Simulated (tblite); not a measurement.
```xyz
8
charge 0, multiplicity 1
C     1.9855    0.1310    0.0717
C     0.7889    0.0335    0.0274
C    -0.6248   -0.1647   -0.0240
N    -1.2452   -1.2671   -0.0334
C    -1.3630    1.0640   -0.0700
N    -1.9056    2.0701   -0.1066
H     3.0297    0.2388    0.1107
H    -0.6564   -2.0963   -0.0004
```

What structure does this define?

The molecule is C₄H₂N₂. SMILES: `[H]/N=C(\C#C)C#N`. It has no ring. Among its groups: nitrile, alkyne, imine. This geometry has Cs symmetry. All atoms lie on one plane. Coordination: 3 C linear; 1 C trigonal planar; 1 N bent.

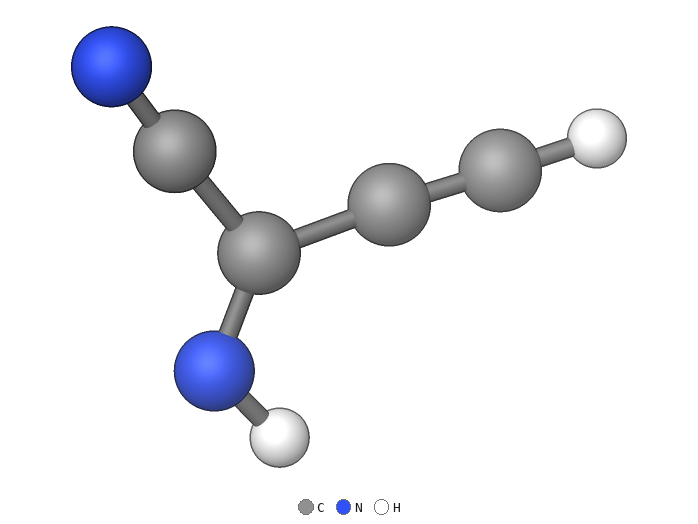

The picture comes from a calculation with tblite.
